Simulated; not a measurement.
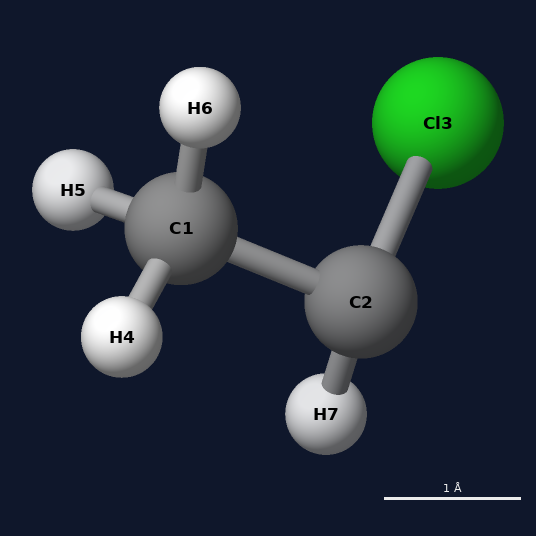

Numbered structure. Charge −1, singlet. The computed structure is the end point of a PBE-D4/def2-SVPD optimisation. No frequency run is at hand to confirm it as a minimum.

Give these bond angles: C2–C1–H4, C2–C1–H5, C2–C1–H6, H4–C1–H5, H4–C1–H6, H5–C1–H6, C1–C2–Cl3, C1–C2–H7, Cl3–C2–H7.

```tsv
angle	degrees
C2–C1–H4	106.6
C2–C1–H5	118.2
C2–C1–H6	112.1
H4–C1–H5	106.8
H4–C1–H6	106.2
H5–C1–H6	106.2
C1–C2–Cl3	104.3
C1–C2–H7	106.2
Cl3–C2–H7	97.1
```

Run time: a run of the calculation behind this (7 atoms in its input) took 14 s (wall time) on 2 threads of Arm Neoverse V2. The host was shared, so the time is rough. The program was a development build.
